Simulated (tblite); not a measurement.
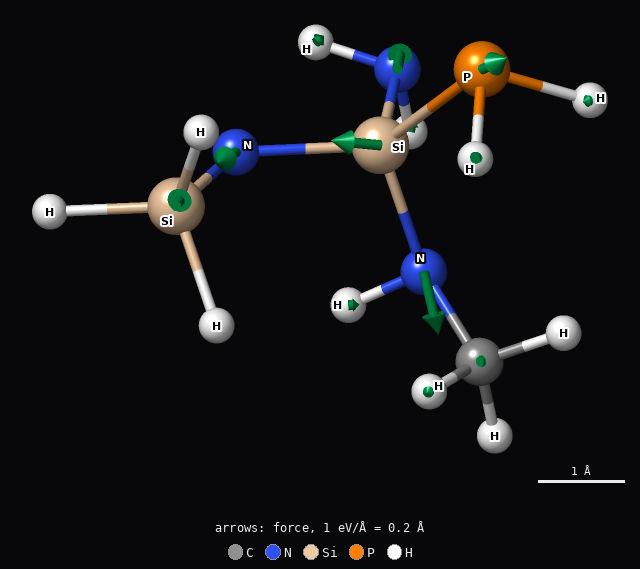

Starting geometry of CH$_{11}$N$_{3}$PSi$_{2}$ (charge −1) with the computed forces as green arrows. Style: ball-and-stick. Shown from a free direction.

Level of theory: tblite, GFN2-xTB geometry optimisation, gas phase. 

Question: What follows when this structure is relaxed?

Answer: It isn't relaxed: the largest force vector, on an N atom, is 3.86 eV/Å. The final displacements have little in common with the starting forces (cosine between the two patterns 0.17). Over 272 geometry steps the energy falls by 33.2 kcal/mol. The atom that moves furthest after the best rigid fit is an H atom (2.33 Å). By element the largest moves are H 2.33 Å, P 0.71 Å, N 0.44 Å, Si 0.35 Å, C 0.20 Å. Some distances before and after: P–Si 2.141 → 2.291 Å, N–Si 1.674 → 1.760 Å, N–Si 1.741 → 1.676 Å, H–P 1.404 → 1.377 Å. Bond angles that change, for instance: Si–N–Si 115.1° → 135.0°, N–Si–P 117.1° → 100.6°, N–Si–N 98.5° → 113.5°. Among other motions, groups turn about P–Si by about 135°. Cost: 4.9 s on 1 thread of Intel(R) Xeon(R) Processor (shared host).
